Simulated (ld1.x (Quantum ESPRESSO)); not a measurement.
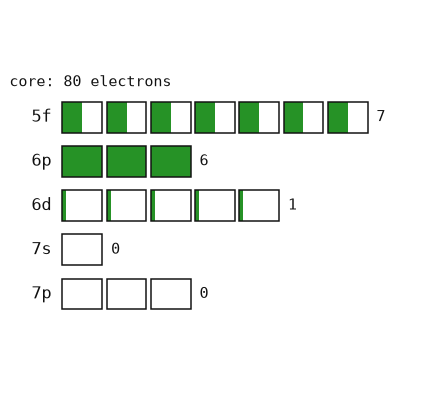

Fig. 1: The valence shells of the reference configuration: a box for each of the 2l + 1 orbitals, shaded by the share of the shell that is filled, with the electron count at the right. The shells are those of the unaltered input.

**Pseudopotential generation, with input and output: Cm**

Curium (Cm, Z = 96), core [Xe] 4f14 5d10 6s2, reference valence 5f7 6p6 6d1 7s0 7p0 (an ion of charge +2), valence charge 16. (This line and the method describe the unaltered input from which the odd one was made.) Computed at this level: TM potential, LDA (PZ), scalar-relativistic, made with ld1.x (Quantum ESPRESSO) 7.5.

**Input**
```
 &input
   title='Cm', zed=96., rel=1, dft='PZ', iswitch=3, tr2=1e-8,
   config='[Rn] 5f7 6d1 7s0 7p0',
   nld=4, rlderiv=3.35, eminld=-5.0, emaxld=5.0, deld=0.02
 /
 &inputp
   pseudotype=2, tm=.true., lloc=1,
   nlcc=.true., new_core_ps=.true., rcore=0.60,
   file_pseudopw='Cm.UPF', file_wfcaegen='ae.wfc', file_wfcncgen='nc.wfc', file_beta='beta', file_chi='chi'
 /
4
7S  1  0   0.00   0.00  3.10  3.10  0.0
6D  3  2   1.00   0.00  2.85  2.85  0.0
5F  4  3   7.00   0.00  1.05  1.05  0.0
6P  2  1   6.00   0.00  2.50  2.50  0.0
 &test
   configts(1)='5f7 6p6 6d1 7s0 7p0'
 /
```

Hardware: 1 CPU thread, shared host.

Command:
```bash
ld1.x < Cm.in > Cm.out
```

**Log**
```
     Program LD1 v.7.5
     --------------------------- All-electron run ----------------------------

     Cm
     scalar relativistic calculation

     atomic number is 96.00
     dft =PZ   lsd =0 sic =0 latt =0  beta=0.20 tr2=1.0E-08
     Exchange-correlation= PZ
                           (   1   1   0   0   0   0   0)
     mesh =1295 r(mesh) = 100.54967 a.u. xmin = -7.00 dx = 0.01250
     1 Ry =  13.60569312 eV, c = 137.03599908

     n l     nl                  e(Ry)          e(Ha)          e(eV)
     1 0     1S 1( 2.00)     -9474.3678     -4737.1839   -128905.3404
     2 0     2S 1( 2.00)     -1801.9990      -900.9995    -24517.4450
     2 1     2P 1( 6.00)     -1472.4876      -736.2438    -20034.2145
     3 0     3S 1( 2.00)      -462.1299      -231.0650     -6287.5983
     3 1     3P 1( 6.00)      -371.6867      -185.8434     -5057.0554
     4 0     4S 1( 2.00)      -121.5823       -60.7912     -1654.2120
     4 1     4P 1( 6.00)       -92.1155       -46.0578     -1253.2954
     3 2     3D 1(10.00)      -298.7064      -149.3532     -4064.1072
     5 0     5S 1( 2.00)       -28.5511       -14.2756      -388.4580
     5 1     5P 1( 6.00)       -19.2140        -9.6070      -261.4200
     4 2     4D 1(10.00)       -64.3862       -32.1931      -876.0188
     6 0     6S 1( 2.00)        -5.1675        -2.5837       -70.3074
     5 2     5D 1(10.00)        -9.9247        -4.9623      -135.0319
     4 3     4F 1(14.00)       -35.6217       -17.8108      -484.6575
     6 1     6P 1( 6.00)        -2.9437        -1.4719       -40.0514
     5 3     5F 1( 7.00)        -1.5356        -0.7678       -20.8924
     6 2     6D 1( 1.00)        -1.0875        -0.5438       -14.7965
     7 0     7S 1( 0.00)        -1.1876        -0.5938       -16.1585
     7 1     7P 1( 0.00)        -0.7759        -0.3879       -10.5565

     final scf error:  9.7E-09 reached in  18 iterations

     Etot =  -62419.252580 Ry,  -31209.626290 Ha, -849257.195566 eV

     Ekin =   74966.419384 Ry,   37483.209692 Ha, 1019970.096673 eV
     Encl = -159361.478906 Ry,  -79680.739453 Ha,-2168223.377623 eV
     Eh   =   22964.909720 Ry,   11482.454860 Ha,  312453.514245 eV
     Exc  =    -989.102778 Ry,    -494.551389 Ha,  -13457.428861 eV

     normalization and overlap integrals

     s(1S/1S) =  1.000000  <r> =   0.0128  <r2> =    0.0002  r(max) =   0.0075
     s(2S/2S) =  1.000000  <r> =   0.0537  <r2> =    0.0034  r(max) =   0.0450
     s(2P/2P) =  1.000000  <r> =   0.0507  <r2> =    0.0032  r(max) =   0.0392
     s(3S/3S) =  1.000000  <r> =   0.1386  <r2> =    0.0220  r(max) =   0.1285
     s(3P/3P) =  1.000000  <r> =   0.1439  <r2> =    0.0241  r(max) =   0.1318
     s(4S/4S) =  1.000000  <r> =   0.2988  <r2> =    0.1007  r(max) =   0.2860
     s(4P/4P) =  1.000000  <r> =   0.3240  <r2> =    0.1191  r(max) =   0.3082
     s(3D/3D) =  1.000000  <r> =   0.1312  <r2> =    0.0201  r(max) =   0.1079
     s(5S/5S) =  1.000000  <r> =   0.6123  <r2> =    0.4191  r(max) =   0.5831
     s(5P/5P) =  1.000000  <r> =   0.6921  <r2> =    0.5376  r(max) =   0.6526
     s(4D/4D) =  1.000000  <r> =   0.3353  <r2> =    0.1292  r(max) =   0.3082
     s(6S/6S) =  1.000000  <r> =   1.3415  <r2> =    2.0102  r(max) =   1.2345
     s(5D/5D) =  1.000000  <r> =   0.8044  <r2> =    0.7347  r(max) =   0.7303
     s(4F/4F) =  1.000000  <r> =   0.3276  <r2> =    0.1250  r(max) =   0.2653
     s(6P/6P) =  1.000000  <r> =   1.6711  <r2> =    3.1404  r(max) =   1.4891
     s(5F/5F) =  1.000000  <r> =   1.2169  <r2> =    1.8107  r(max) =   0.9145
     s(6D/6D) =  1.000000  <r> =   2.5921  <r2> =    7.7120  r(max) =   2.1397
     s(7S/7S) =  1.000000  <r> =   3.2756  <r2> =   11.9406  r(max) =   2.9614
     s(7P/7P) =  1.000000  <r> =   4.2371  <r2> =   20.0101  r(max) =   3.8503

     ------------------------ End of All-electron run ------------------------

     --------------------- Generating NC pseudopotential ---------------------

      Generating local pot.: lloc=1, matching radius rcloc =   2.5000

      Computing core charge for nlcc:

       r > 0.61 : true rho core
      Core charge pseudized with two Bessel functions
      Integrated core pseudo-charge :  33.27

      Wfc   7S  rcut= 3.113  Using Troullier-Martins method

      Wfc   6D  rcut= 2.817  Using Troullier-Martins method

      Wfc   5F  rcut= 1.063  Using Troullier-Martins method

     ------------------- End of pseudopotential generation -------------------

     --------------------------- All-electron run ----------------------------

     Cm
     scalar relativistic calculation

     atomic number is 96.00
     dft =PZ   lsd =0 sic =0 latt =0  beta=0.20 tr2=1.0E-08
     Exchange-correlation= PZ
                           (   1   1   0   0   0   0   0)
     mesh =1295 r(mesh) = 100.54967 a.u. xmin = -7.00 dx = 0.01250
     1 Ry =  13.60569312 eV, c = 137.03599908

     n l     nl                  e(Ry)          e(Ha)          e(eV)
     1 0     1S 1( 2.00)     -9474.3678     -4737.1839   -128905.3404
     2 0     2S 1( 2.00)     -1801.9990      -900.9995    -24517.4450
     2 1     2P 1( 6.00)     -1472.4876      -736.2438    -20034.2145
     3 0     3S 1( 2.00)      -462.1299      -231.0650     -6287.5983
     3 1     3P 1( 6.00)      -371.6867      -185.8434     -5057.0554
     4 0     4S 1( 2.00)      -121.5823       -60.7912     -1654.2120
     4 1     4P 1( 6.00)       -92.1155       -46.0578     -1253.2954
     3 2     3D 1(10.00)      -298.7064      -149.3532     -4064.1072
     5 0     5S 1( 2.00)       -28.5511       -14.2756      -388.4580
     5 1     5P 1( 6.00)       -19.2140        -9.6070      -261.4200
     4 2     4D 1(10.00)       -64.3862       -32.1931      -876.0188
     6 0     6S 1( 2.00)        -5.1675        -2.5837       -70.3074
     5 2     5D 1(10.00)        -9.9247        -4.9623      -135.0319
     4 3     4F 1(14.00)       -35.6217       -17.8108      -484.6575
     6 1     6P 1( 6.00)        -2.9437        -1.4719       -40.0514
     5 3     5F 1( 7.00)        -1.5356        -0.7678       -20.8924
     6 2     6D 1( 1.00)        -1.0875        -0.5438       -14.7965
     7 0     7S 1( 0.00)        -1.1876        -0.5938       -16.1585
     7 1     7P 1( 0.00)        -0.7759        -0.3879       -10.5565

     final scf error:  9.7E-09 reached in  18 iterations

     Etot =  -62419.252580 Ry,  -31209.626290 Ha, -849257.195566 eV

     Ekin =   74966.419384 Ry,   37483.209692 Ha, 1019970.096673 eV
     Encl = -159361.478906 Ry,  -79680.739453 Ha,-2168223.377623 eV
     Eh   =   22964.909720 Ry,   11482.454860 Ha,  312453.514245 eV
     Exc  =    -989.102778 Ry,    -494.551389 Ha,  -13457.428861 eV

     normalization and overlap integrals

     s(1S/1S) =  1.000000  <r> =   0.0128  <r2> =    0.0002  r(max) =   0.0075
     s(2S/2S) =  1.000000  <r> =   0.0537  <r2> =    0.0034  r(max) =   0.0450
     s(2P/2P) =  1.000000  <r> =   0.0507  <r2> =    0.0032  r(max) =   0.0392
     s(3S/3S) =  1.000000  <r> =   0.1386  <r2> =    0.0220  r(max) =   0.1285
     s(3P/3P) =  1.000000  <r> =   0.1439  <r2> =    0.0241  r(max) =   0.1318
     s(4S/4S) =  1.000000  <r> =   0.2988  <r2> =    0.1007  r(max) =   0.2860
     s(4P/4P) =  1.000000  <r> =   0.3240  <r2> =    0.1191  r(max) =   0.3082
     s(3D/3D) =  1.000000  <r> =   0.1312  <r2> =    0.0201  r(max) =   0.1079
     s(5S/5S) =  1.000000  <r> =   0.6123  <r2> =    0.4191  r(max) =   0.5831
     s(5P/5P) =  1.000000  <r> =   0.6921  <r2> =    0.5376  r(max) =   0.6526
     s(4D/4D) =  1.000000  <r> =   0.3353  <r2> =    0.1292  r(max) =   0.3082
     s(6S/6S) =  1.000000  <r> =   1.3415  <r2> =    2.0102  r(max) =   1.2345
     s(5D/5D) =  1.000000  <r> =   0.8044  <r2> =    0.7347  r(max) =   0.7303
     s(4F/4F) =  1.000000  <r> =   0.3276  <r2> =    0.1250  r(max) =   0.2653
     s(6P/6P) =  1.000000  <r> =   1.6711  <r2> =    3.1404  r(max) =   1.4891
     s(5F/5F) =  1.000000  <r> =   1.2169  <r2> =    1.8107  r(max) =   0.9145
     s(6D/6D) =  1.000000  <r> =   2.5921  <r2> =    7.7120  r(max) =   2.1397
     s(7S/7S) =  1.000000  <r> =   3.2756  <r2> =   11.9406  r(max) =   2.9614
     s(7P/7P) =  1.000000  <r> =   4.2371  <r2> =   20.0101  r(max) =   3.8503

     ------------------------ End of All-electron run ------------------------

     Computing logarithmic derivative in   3.33483

       Warning: n=4, l=3 expected 0 nodes, found 1
       Setting wfc to zero for this iteration
       (This warning will only be printed once per wavefunction)

       Warning: n=3, l=1 expected 1 nodes, found 0
       Setting wfc to zero for this iteration
       (This warning will only be printed once per wavefunction)

     Computing logarithmic derivative in   3.33483
     Computing the partial wave expansion
     R is outside the sphere for l=    0 j= 0.00
       no projector for channel:   1
     R is outside the sphere for l=    2 j= 0.00
     R is outside the sphere for l=    3 j= 0.00

     ---------------------- Testing the pseudopotential ----------------------

     Cm
     scalar relativistic calculation

     atomic number is 96.00   valence charge is 16.00
     dft =PZ   lsd =0 sic =0 latt =0  beta=0.20 tr2=1.0E-08
     mesh =1295 r(mesh) = 100.54967 xmin = -7.00 dx = 0.01250

     n l     nl             e AE (Ry)        e PS (Ry)    De AE-PS (Ry)
     4 3     5F   1( 7.00)       -1.53556       -1.53537       -0.00019
     2 1     6P   1( 6.00)       -2.94372       -2.94373        0.00001
     3 2     6D   1( 1.00)       -1.08752       -1.08753        0.00001
     1 0     7S   1( 0.00)       -1.18762       -1.18763        0.00001
     3 1     7P   1( 0.00)       -0.77589       -0.77589        0.00000

     eps = 4.2E-11  iter =  7

     Etot =  -62419.252580 Ry,  -31209.626290 Ha, -849257.195566 eV
     Etotps =  -255.580777 Ry,    -127.790388 Ha,   -3477.353619 eV

     Ekin =     122.113981 Ry,      61.056991 Ha,    1661.445353 eV
     Encl =    -282.440439 Ry,    -141.220219 Ha,   -3842.797932 eV
     Ehrt =     118.366022 Ry,      59.183011 Ha,    1610.451766 eV
     Ecxc =    -135.531792 Ry,     -67.765896 Ha,   -1844.003969 eV
     (Ecc =    -110.193815 Ry,     -55.096908 Ha,   -1499.263235 eV)
     Epseu=     -78.088549 Ry,     -39.044275 Ha,   -1062.448836 eV

     ---------------------- End of pseudopotential test ----------------------
```

**What the run reported**

- outcome: generated; ld1.x warns of wrong node counts
- wall time: 0.72 s

**What is odd here**

One thing in this input was made odd on purpose: threshold tr2=1e-8. The program ran to the end. The all-electron total energy moves by +0.0055 Ry against the unaltered input (−62419.2580 Ry), a numerical error of the setting. The pseudo-atom meets the occupied all-electron levels that the test lists within 0.00019 Ry. No test for ghost states or cutoffs was run on this potential, so its soundness isn't shown. ld1.x warns that it found 1 node in place of 0 for 5f and 0 nodes in place of 1 for the p state with pseudo n = 3. It picks states by counting nodes, so it can end on another state than the one meant. In the reference test the levels of these shells still match within 0.00019 Ry.
